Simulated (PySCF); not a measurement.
# C5H11Al (SMILES C[C@H]1C[CH2][AlH][CH2]1): what the fields show

```yaml
atoms:
  - { symbol: C, position_ang: [-2.0425, -0.2551, -0.4227] }
  - { symbol: C, position_ang: [-0.5304, -0.1258, -0.5423] }
  - { symbol: C, position_ang: [0.0059, 1.0823, 0.2508] }
  - { symbol: C, position_ang: [1.5371, 1.1996, 0.1480] }
  - { symbol: Al, position_ang: [2.0413, -0.7023, 0.1543] }
  - { symbol: C, position_ang: [0.2264, -1.4046, -0.1212] }
  - { symbol: H, position_ang: [-2.5582, 0.6603, -0.7566] }
  - { symbol: H, position_ang: [-2.4211, -1.0960, -1.0238] }
  - { symbol: H, position_ang: [-2.3325, -0.4389, 0.6256] }
  - { symbol: H, position_ang: [-0.2922, 0.0664, -1.6079] }
  - { symbol: H, position_ang: [-0.2828, 0.9439, 1.3107] }
  - { symbol: H, position_ang: [-0.5084, 2.0015, -0.0817] }
  - { symbol: H, position_ang: [1.8205, 1.6438, -0.8266] }
  - { symbol: H, position_ang: [1.9689, 1.8627, 0.9138] }
  - { symbol: H, position_ang: [3.4494, -1.4295, 0.3176] }
  - { symbol: H, position_ang: [-0.1724, -1.7589, 0.8521] }
  - { symbol: H, position_ang: [0.0756, -2.2377, -0.8260] }
```

Geometry: PBE0-D3(BJ)/def2-SVP.

The calculation used PySCF 2.14.0, PBE0/pcSseg-1, SCF density, gas phase, non-relativistic.

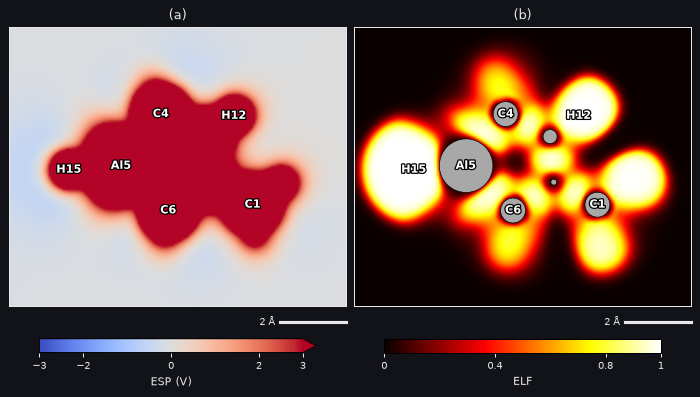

Figure 1. (a) molecular electrostatic potential; (b) electron localisation function on the plane of atoms C4, Al5 and H15. Grey discs cover the atomic cores in the ELF map.

### Interpret the plot.

The plane passes through C, Al and H nuclei.
C–Al (1.97 Å): the ELF peaks at about 0.95 between the atoms: a polar covalent bond.
Al–H (1.59 Å): the ELF climbs to about 1 towards the hydrogen.
In this plane, outside the dense part of the molecule, the potential is most negative (−0.5 V) near H15.

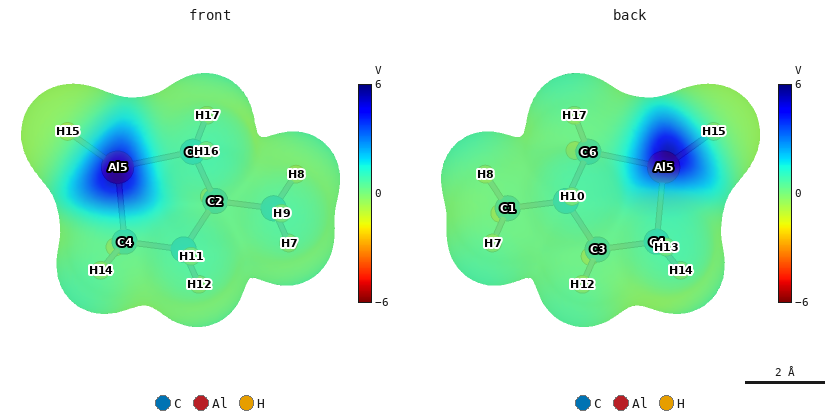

Figure 2. The electrostatic potential painted on the density surface at 0.004 e/bohr³, seen from the front and from behind; the colour scale runs from red (negative) to blue (positive).

### Where is the surface potential most negative and most positive?

The most negative region (about −0.4 V) lies over H15, the most positive (about +5.1 V) over Al5.

Time and hardware: the PBE0/pcSseg-1 NMR shielding run behind this (17 atoms in its input) took 99 s on one thread of Intel Xeon at 2.5 GHz, with a peak memory of 0.77 GiB. The host was shared, so the time is rough.
